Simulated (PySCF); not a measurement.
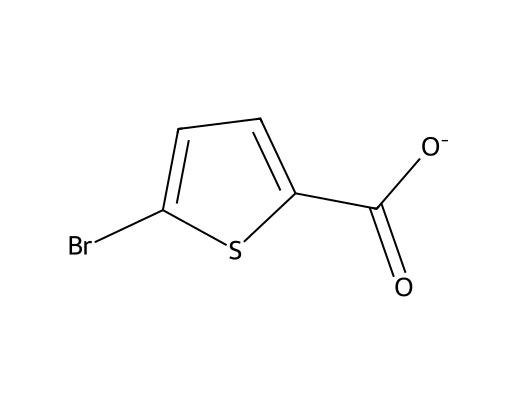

The picture comes from a calculation with PySCF.

State: charge −1, singlet.

Transcribe the drawing into SMILES.

Answer. O=C([O-])c1ccc(Br)s1

Give the formula, hydrogens included.

Answer. C5H2BrO2S, charge -1.

An optimisation with GFN2-xTB gave a structure of which point group?

Answer. Cs. Other conformers may differ.

The TDDFT wB97X-D/def2-SVPD run behind this (11 atoms in its input) took 61 s of wall time on one thread (processor not recorded).
